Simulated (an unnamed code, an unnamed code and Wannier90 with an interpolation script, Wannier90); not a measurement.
# BP (F-43m): quasiparticle bands by Wannier interpolation, part 2 of 3

Wanted: quasiparticle gap and band widths of BP (F-43m) over the whole zone.

unnamed code; LDA, Wannier functions and G0W0, plane waves, PAW. Known limits of the many-body steps: not at the basis limit.

So far. Step 2 (LDA bands): The gap is indirect, with the least direct gap 2.19 eV higher.

## (4) Wannier functions by Wannier90 (B:2s B:2p P:3p) on 16×16×16

Localised functions give a small Hamiltonian that interpolates between mesh points at no cost.

This step: maximally localised Wannier functions from the overlaps of LDA states (plane waves, PAW).

Contents of w.win:

```
num_iter = 1200
conv_tol = 1.0e-8
conv_window = 5
dis_num_iter = 4000
dis_conv_tol = 1.0e-8
dis_mix_ratio = 0.7
write_hr = true
use_ws_distance = false
num_print_cycles = 50
! dft wannier90 interface
! projections by site (counted from 0) and shell: 0 2S, 0 2P, 1 3P
! states of the run's bands (counted from 1): 1-14
num_bands = 14
num_wann  = 7
dis_win_min = -0.1
dis_win_max = 27.23
dis_froz_min = -0.1
dis_froz_max = 13.24
guiding_centres = true

begin unit_cell_cart
Ang
                      0.0                    2.269                    2.269
                    2.269                      0.0                    2.269
                    2.269                    2.269                      0.0
end unit_cell_cart

begin atoms_frac
B                        0.0                      0.0                      0.0
P                       0.75                     0.75                     0.75
end atoms_frac

mp_grid = 16 16 16

[... the mesh's points ...]
```

Command:

```sh
> OMP_NUM_THREADS=1 mpirun -n 8 wannier90.x w > wannier90.x.log
```

Numbers of over 12 decimals in the logs are rounded to 6 here.

Log:

```text
TEM
                                    ------

                              Lattice Vectors (Ang)
                    a_1     0.000000   2.269000   2.269000
                    a_2     2.269000   0.000000   2.269000
                    a_3     2.269000   2.269000   0.000000

                   Unit Cell Volume:      23.36326  (Ang^3)

                        Reciprocal-Space Vectors (Ang^-1)
                    b_1    -1.384571   1.384571   1.384571
                    b_2     1.384571  -1.384571   1.384571
                    b_3     1.384571   1.384571  -1.384571

 *----------------------------------------------------------------------------*
 |   Site       Fractional Coordinate          Cartesian Coordinate (Ang)     |
 +----------------------------------------------------------------------------+
 | b    1   0.00000   0.00000   0.00000   |    0.00000   0.00000   0.00000    |
 | p    1   0.75000   0.75000   0.75000   |    3.40350   3.40350   3.40350    |
 *----------------------------------------------------------------------------*
                                ------------
                                K-POINT GRID
                                ------------

             Grid size = 16 x 16 x 16      Total points = 4096

 *---------------------------------- MAIN ------------------------------------*
 |  Number of Wannier Functions               :                 7             |
 |  Number of Objective Wannier Functions     :                 7             |
 |  Number of input Bloch states              :                14             |
 |  Output verbosity (1=low, 5=high)          :                 1             |
 |  Timing Level (1=low, 5=high)              :                 1             |
 |  Optimisation (0=memory, 3=speed)          :                 3             |
 |  Length Unit                               :               Ang             |
 |  Post-processing setup (write *.nnkp)      :                 F             |
 |  Using Gamma-only branch of algorithms     :                 F             |
 *----------------------------------------------------------------------------*
 *------------------------------- WANNIERISE ---------------------------------*
 |  Total number of iterations                :              1200             |
 |  Number of CG steps before reset           :                 5             |
 |  Trial step length for line search         :             2.000             |
 |  Convergence tolerence                     :         0.100E-07             |
 |  Convergence window                        :                 5             |
 |  Iterations between writing output         :                50             |
 |  Iterations between backing up to disk     :               100             |
 |  Write r^2_nm to file                      :                 F             |
 |  Write xyz WF centres to file              :                 F             |
 |  Write on-site energies <0n|H|0n> to file  :                 F             |
 |  Use guiding centre to control phases      :                 T             |
 |  Use phases for initial projections        :                 F             |
 |  Iterations before starting guiding centres:                 0             |
 |  Iterations between using guiding centres  :                 1             |
 *----------------------------------------------------------------------------*
 *------------------------------- DISENTANGLE --------------------------------*
 |  Using band disentanglement                :                 T             |
 |  Total number of iterations                :              4000             |
 |  Mixing ratio                              :             0.700             |
 |  Convergence tolerence                     :         1.000E-08             |
 |  Convergence window                        :                 3             |
 *----------------------------------------------------------------------------*
 *-------------------------------- PLOTTING ----------------------------------*
 |  Plotting Hamiltonian in WF basis          :                 T             |
 *----------------------------------------------------------------------------*

 *---------------------------------- K-MESH ----------------------------------*
 +----------------------------------------------------------------------------+
 |                    Distance to Nearest-Neighbour Shells                    |
 |                    ------------------------------------                    |
 |          Shell             Distance (Ang^-1)          Multiplicity         |
 |          -----             -----------------          ------------         |
 |             1                   0.149884                      8            |
 |             2                   0.173071                      6            |
 |             3                   0.244760                     12            |
 |             4                   0.287007                     24            |
 |             5                   0.299769                      8            |
 |             6                   0.346143                      6            |
 |             7                   0.377200                     24            |
 |             8                   0.386999                     24            |
[...]
------------------------------------------
 +---------------------------------------------------------------------+<-- DIS
 |  Iter     Omega_I(i-1)      Omega_I(i)      Delta (frac.)           |<-- DIS
 +---------------------------------------------------------------------+<-- DIS
       1      19.10760352      16.79014249       1.380E-01    <-- DIS
       2      16.89026194      15.85602136       6.523E-02    <-- DIS
       3      15.95283183      15.24139938       4.668E-02    <-- DIS
      50      11.98975076      11.98316849       5.493E-04    <-- DIS
     100      11.88342943      11.88295330       4.007E-05    <-- DIS
     150      11.87407842      11.87400607       6.094E-06    <-- DIS
     200      11.87274334      11.87272496       1.548E-06    <-- DIS
     250      11.87251397      11.87250790       5.114E-07    <-- DIS
     300      11.87247159      11.87246929       1.933E-07    <-- DIS
     350      11.87246325      11.87246232       7.812E-08    <-- DIS
     400      11.87246144      11.87246105       3.256E-08    <-- DIS
     450      11.87246099      11.87246082       1.376E-08    <-- DIS

             <<<      Delta < 1.000E-08  over  3 iterations     >>>
             <<< Disentanglement convergence criteria satisfied >>>

        Final Omega_I    11.87246080 (Ang^2)

 +----------------------------------------------------------------------------+

 Writing checkpoint file w.chk... done

 *------------------------------- WANNIERISE ---------------------------------*
 +--------------------------------------------------------------------+<-- CONV
 | Iter  Delta Spread     RMS Gradient      Spread (Ang^2)            |<-- CONV
 +--------------------------------------------------------------------+<-- CONV

 ------------------------------------------------------------------------------
 Initial State
  WF centre and spread    1  (  0.000000, -0.000000, -0.000000 )     3.60895066
  WF centre and spread    2  (  0.000000, -0.000000,  0.000000 )     2.32835360
  WF centre and spread    3  (  0.000000,  0.000000,  0.000000 )     2.32835360
  WF centre and spread    4  ( -0.000000, -0.000000,  0.000000 )     2.32835360
  WF centre and spread    5  (  3.403500,  3.403500,  3.403500 )     2.15163034
  WF centre and spread    6  (  3.403500,  3.403500,  3.403500 )     2.15163034
  WF centre and spread    7  (  3.403500,  3.403500,  3.403500 )     2.15163034
  Sum of centres and spreads ( 10.210500, 10.210500, 10.210500 )    17.04890247

      0     0.170E+02     0.0000000000       17.0489024680       9.04  <-- CONV
        O_D=      0.0735571 O_OD=      5.1028846 O_TOT=     17.0489025 <-- SPRD
 ------------------------------------------------------------------------------
 Cycle:      1
  WF centre and spread    1  (  0.000000, -0.000000, -0.000000 )     3.47501096
  WF centre and spread    2  (  0.000000, -0.000000,  0.000000 )     2.29034033
  WF centre and spread    3  (  0.000000,  0.000000,  0.000000 )     2.29034033
[...]
Sum of centres and spreads ( 10.210500, 10.210500, 10.210500 )    16.75178232

      1    -0.297E+00     0.1357320046       16.7517823210       9.08  <-- CONV
        O_D=      0.0604765 O_OD=      4.8188450 O_TOT=     16.7517823 <-- SPRD
 Delta: O_D= -0.1308057E-01 O_OD= -0.2840396E+00 O_TOT= -0.2971201E+00 <-- DLTA
 ------------------------------------------------------------------------------
 Cycle:     50
[...]
Sum of centres and spreads ( 10.210500, 10.210500, 10.210500 )    15.95510923

     50    -0.496E-04     0.0024473157       15.9551092312      10.89  <-- CONV
        O_D=      0.1129606 O_OD=      3.9696879 O_TOT=     15.9551092 <-- SPRD
 Delta: O_D=  0.2926029E-04 O_OD= -0.7890874E-04 O_TOT= -0.4964845E-04 <-- DLTA
 ------------------------------------------------------------------------------
 Cycle:    100
[...]
Sum of centres and spreads ( 10.210500, 10.210500, 10.210500 )    15.95481049

    100    -0.995E-06     0.0006323739       15.9548104904      12.70  <-- CONV
        O_D=      0.1146541 O_OD=      3.9676956 O_TOT=     15.9548105 <-- SPRD
 Delta: O_D=  0.7251345E-06 O_OD= -0.1720005E-05 O_TOT= -0.9948702E-06 <-- DLTA
 ------------------------------------------------------------------------------

             <<<     Delta < 1.000E-08  over  5 iterations     >>>
             <<< Wannierisation convergence criteria satisfied >>>

 Final State
[...]
WF centre and spread    3  ( -0.000000,  0.000000,  0.000000 )     2.24928659
  WF centre and spread    4  ( -0.000000,  0.000000,  0.000000 )     2.24928659
  WF centre and spread    5  (  3.403500,  3.403500,  3.403500 )     2.04519986
  WF centre and spread    6  (  3.403500,  3.403500,  3.403500 )     2.04519986
  WF centre and spread    7  (  3.403500,  3.403500,  3.403500 )     2.04519986
  Sum of centres and spreads ( 10.210500, 10.210500, 10.210500 )    15.95480958

         Spreads (Ang^2)       Omega I      =    11.872460796
        ================       Omega D      =     0.114685512
                               Omega OD     =     3.967663271
    Final Spread (Ang^2)       Omega Total  =    15.954809579
 ------------------------------------------------------------------------------

 Writing checkpoint file w.chk... done

 *---------------------------------------------------------------------------*
 |                               PLOTTING                                    |
 *---------------------------------------------------------------------------*

 All done: wannier90 exiting
```

Hardware: 8 MPI ranks of Arm Neoverse V2, shared host.

Numbers from this step:

```
gauge-invariant spread     : 11.87 Å²
diagonal spread            : 0.1147 Å²
off-diagonal spread        : 3.968 Å²
total spread               : 15.95 Å²
disentanglement steps      : 471
r.m.s. interpolation error : 0.01278 eV
r.m.s. error near the gap  : 0.01825 eV
```

Near the gap the model misses directly solved bands by 18.2 meV r.m.s. and by 151 meV at most in the window tested. This tests the starting bands, not the corrections carried with them.

Wannier functions, by row:

| function | x (Å) | y (Å) | z (Å) | spread (Å²) | nearest atom | distance (Å) |
| --- | --- | --- | --- | --- | --- | --- |
| 1 | 0 | 0 | 0 | 3.071 | B1 | 0 |
| 2 | 0 | 0 | 0 | 2.249 | B1 | 0 |
| 3 | 0 | 0 | 0 | 2.249 | B1 | 0 |
| 4 | 0 | 0 | 0 | 2.249 | B1 | 0 |
| 5 | 3.404 | 3.404 | 3.404 | 2.045 | P2 | 0 |
| 6 | 3.404 | 3.404 | 3.404 | 2.045 | P2 | 0 |
| 7 | 3.404 | 3.404 | 3.404 | 2.045 | P2 | 0 |

Frozen up to 4.19 eV; above it the model need not follow the bands. Electronic bands along the path, in eV, zero at the valence-band top:

| point | band 2 | band 3 | band 4 | band 5 | band 6 | band 7 | band 8 |
| --- | --- | --- | --- | --- | --- | --- | --- |
| Γ | 0.00 | 0.00 | 0.00 | 3.38 | 3.38 | 3.38 | 7.49 |
| X | -8.49 | -4.10 | -4.10 | 1.30 | 1.55 | 11.94 | 11.94 |
| U | -8.06 | -6.24 | -3.49 | 2.08 | 6.72 | 9.63 | 10.58 |
| jump to K | -8.06 | -6.24 | -3.49 | 2.08 | 6.72 | 9.63 | 10.58 |
| Γ | 0.00 | 0.00 | 0.00 | 3.38 | 3.38 | 3.38 | 7.49 |
| L | -9.01 | -1.75 | -1.75 | 3.76 | 5.00 | 5.00 | 10.45 |
| W | -7.94 | -5.69 | -5.49 | 5.56 | 7.44 | 7.49 | 8.93 |
| X | -8.49 | -4.10 | -4.10 | 1.30 | 1.55 | 11.94 | 11.94 |

The same for Kohn-Sham, solved directly:

| point | band 2 | band 3 | band 4 | band 5 | band 6 | band 7 | band 8 |
| --- | --- | --- | --- | --- | --- | --- | --- |
| Γ | 0.00 | 0.00 | 0.00 | 3.38 | 3.38 | 3.38 | 7.35 |
| X | -8.49 | -4.10 | -4.10 | 1.30 | 1.55 | 11.94 | 11.94 |
| U | -8.06 | -6.24 | -3.49 | 2.08 | 5.91 | 9.62 | 10.51 |
| K | -8.06 | -6.24 | -3.49 | 2.08 | 5.91 | 9.62 | 10.51 |
| Γ | 0.00 | 0.00 | 0.00 | 3.38 | 3.38 | 3.38 | 7.35 |
| L | -9.01 | -1.75 | -1.75 | 3.76 | 4.67 | 4.67 | 9.92 |
| W | -7.94 | -5.69 | -5.49 | 5.23 | 6.65 | 7.15 | 7.44 |
| X | -8.49 | -4.10 | -4.10 | 1.30 | 1.55 | 11.94 | 11.94 |

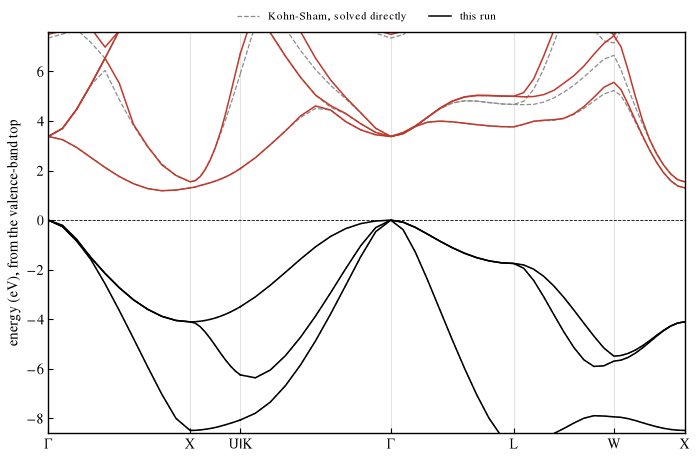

Electronic bands along the path; lines of filled and empty bands in two colours; dashed: Kohn-Sham, solved directly.

## (5) G0W0 at every point of the mesh: 8×8×8 mesh, 107 empty bands, screening to 160 eV

Now the one-shot GW correction: screening in the RPA, then the self-energy of the levels asked for.

This step: G0W0 on LDA, plane waves, PAW.

Contents of input.yaml:

```yaml
crystal:
  lattice:
    - [0.0, 2.269, 2.269]
    - [2.269, 0.0, 2.269]
    - [2.269, 2.269, 0.0]
  atoms:
    - { symbol: B, position: [0.0, 0.0, 0.0] }
    - { symbol: P, position: [0.75, 0.75, 0.75] }
kpoints:
  mp_grid: { grid: [8, 8, 8] }
hamiltonian:
  xc: lda
scf:
  occupations: { method: fixed }
gw:
  n_empty_bands: 107
  ecut_chi: 160.0
  qp_bands: [v3, c3]
  screening: { model: contour_deformation }
```

Command:

```sh
> dft run input.yaml --threads 12 --pin off --max-ram 22118MiB --backend cpu --events-out ev --progress --plain --runs-dir out
```

Log:

```text
[...]
Crystal: 2 atoms, lattice volume = 23.363 Å³
Basis set: ecut = 420 eV, 459 PW (Γ)
Bands: 8, of which v1, the nominal top of the filled ones, is band 4 counted from 1 (3 counted from 0)
Symmetry: 24 space group operations
[...]
k-points: 29 of 512 (time reversal used)
[...]
SCF iter   1: F=—  HF=-876.624815 eV  |F-HF|=—  |Δ(HF+E_count)|=         —  Δρ=5.27e-3  dr2=5.27e-3  ethr=1.77e-3  ⟨swp⟩=5.0  Hψ=1701  notcnv=0  defer=55
[...]
SCF iter   6: F=-876.623618 eV  HF=-876.623618 eV  |F-HF|=4.83e-9  |Δ(HF+E_count)|=   6.05e-8  Δρ=5.39e-6  dr2=7.44e-9  ethr=1.25e-9  ⟨swp⟩=7.2  Hψ=1214  notcnv=0
SCF 1 converged in 6 iterations: F = -876.623618 eV  dr2 = 7.44e-9
[...]
G₀W₀ screening: q 1/29
[... further progress lines ...]
SCF converged after 6 iterations
Free energy (F): -876.623618 eV
[...]
Internal energy: -876.623618 eV  (E = F + TS)
E sigma→0 (E₀):  -876.623618 eV
Fermi energy:    9.056326 eV
[...]
--- Band table (eV; the first three rows and the last of 29) ---
[...]
--- G₀W₀: contour deformation, 7 samples at zero and on the imaginary axis and 3 off it, 512 q-points, 107 empty bands' worth ---
  eigenvalues of the whole cell's RPA ε∞ on this k-mesh (on a slab, of 1 + 4πα/V) = 9.1139, 9.1139, 9.1139; static W/v taken at q = 0 is 0.109722
  bands read: the sum over 111 bands ends inside a degenerate multiplet in 4 slots, whose members it reads at an even weight; the widest, k=0: bands 111 to 112 (counted from 1) at 1/2 each
    ik  band        ε_KS         Σx   Σc(E_QP)       V_xc       Z   E_QP_lin       E_QP  E_QP is
     0     2      9.0563   -16.3226     0.9290   -15.0012  0.7886     8.6631     8.6639  root
     0     3      9.0563   -16.3226     0.9290   -15.0012  0.7886     8.6631     8.6639  root
     0     4      9.0563   -16.3226     0.9290   -15.0012  0.7886     8.6631     8.6639  root
     0     5     12.4322    -8.7554    -4.5825   -13.8640  0.7881    12.9606    12.9583  root
     0     6     12.4322    -8.7554    -4.5825   -13.8640  0.7881    12.9606    12.9583  root
     0     7     12.4322    -8.7554    -4.5825   -13.8640  0.7881    12.9606    12.9583  root
     1     2      7.2157   -16.6342     1.5663   -14.5911  0.7780     6.7369     6.7388  root
     1     3      8.6305   -16.3174     1.0463   -14.8693  0.7868     8.2277     8.2287  root
     1     4      8.6305   -16.3174     1.0463   -14.8693  0.7868     8.2277     8.2287  root
     1     5     12.9498    -8.8407    -4.7242   -14.0637  0.7857    13.4509    13.4486  root
     1     6     13.0187    -8.6732    -4.7848   -13.9987  0.7838    13.5620    13.5593  root
     1     7     13.0187    -8.6732    -4.7848   -13.9987  0.7838    13.5620    13.5593  root
     2     2      4.2349   -17.6972     2.9733   -14.1407  0.7425     3.6467     3.6517  root
     2     3      7.9454   -16.5726     1.3533   -14.7766  0.7830     7.5013     7.5027  root
[...]
28     3      3.3675   -16.7668     3.0776   -13.1319  0.7385     2.8062     2.8102  root
    28     4      3.5667   -16.6060     3.0229   -13.0363  0.7406     3.0157     3.0200  root
    28     5     14.2877    -6.3932    -5.3315   -12.2137  0.7771    14.7798    14.7768  root
    28     6     15.7075    -6.9424    -5.4274   -12.7968  0.7753    16.1363    16.1345  root
    28     7     16.2062    -7.1824    -6.2205   -14.0286  0.7521    16.8350    16.8320  root
```

Run time: 2.5 min. Hardware: 12 threads; peak memory 0.61 GiB.

This step gave:

```
bands summed                                 : 111
RPA ε∞ on this mesh (eigenvalues)            : 9.114, 9.114, 9.114
plane waves in the screening matrix          : 113
q-points in the mesh                         : 512
G0W0 gap on the mesh                         : 1.946 eV
k of the valence top                         : 0, 0, 0
k of the conduction bottom                   : 0, 0.375, 0.375
starting gap on the mesh                     : 1.216 eV
Z at the valence top                         : 0.7886
Z at the conduction bottom                   : 0.8020
least direct G0W0 gap on the computed points : 4.294 eV
```

The gap on the mesh goes from 1.22 eV to 1.95 eV, a correction of +0.73 eV. Between the two edge states, bare exchange in place of the xc potential would open the gap by 5.81 eV, and correlation takes back 5.08 eV. The start differs from the 1.19 eV found before because this mesh misses an edge.

(Continued in part 3 of 3.)

[Paths, hosts, dates, memory and timing lines, banners, echoed tables and standing remarks are left out of the program output.]

[Logs are printed without paths, hosts, clocks, repeated set-up lines and the standing remarks that a program may print on its own settings, such as how far it seeks lower states.]

[Runs of the session that timed out or met a known fault of the program may be left out.]

[Hosts, paths, dates, database ids (printed as entryN), source tags and the programs' standing remarks are cut or masked in the printed files.]
